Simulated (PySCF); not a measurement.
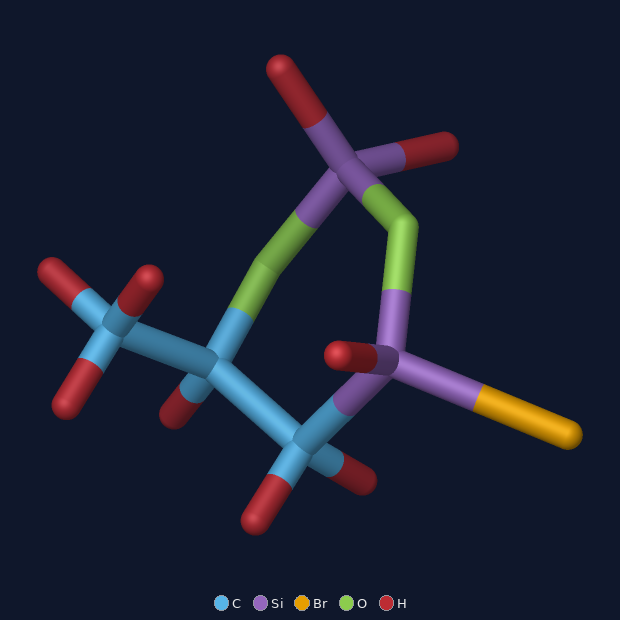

Computed geometry: GFN2-xTB optimisation. No frequency run is at hand to confirm it as a minimum. Properties computed with PBE0/pcSseg-1, gas phase (PySCF 2.14.0).

What does the calculation give?

The species is C3H9BrO2Si2 (`C[C@@H]1C[Si@@H](Br)O[SiH2]O1`).
- dipole moment: 2.74 D
- HOMO energy (Kohn–Sham orbital): −8.09 eV
- LUMO energy (Kohn–Sham orbital): 0.26 eV
- HOMO–LUMO gap: 8.35 eV

The geometry is semi-empirical. Around Br, Si such bond lengths and angles can be off by a tenth of an ångström or more and by several degrees, and values that hang on the shape move with them.

Cost: the PBE0/pcSseg-1 NMR shielding run behind this (17 atoms in its input) took 65 s (wall time) on one thread of Arm Neoverse V1, with a peak memory of 1.1 GiB. The host was shared, so the time is rough.
